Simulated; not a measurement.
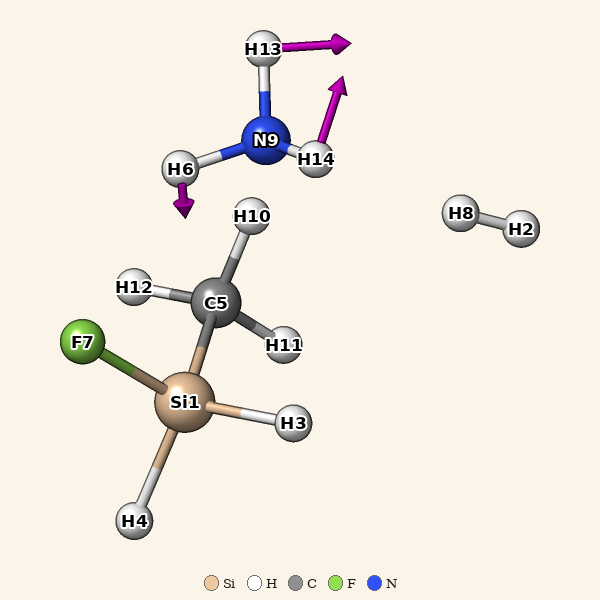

The arrows show one normal mode. Harmonic vibrations computed with RKS PBE0-D4/def2-TZVP at a stationary point of the same level.

Describe the motion.

Answer. Mostly H–N–H bending.

At what wavenumber does it lie?

Answer. 1665 cm⁻¹; it is mode 26 of 36 counted from the lowest.

Time and hardware: the PBE0-D4/def2-TZVP vibrational analysis behind this (14 atoms in its input) took 80 s on 8 threads of Arm Neoverse V2. The host was shared with other jobs. The program was a development build.
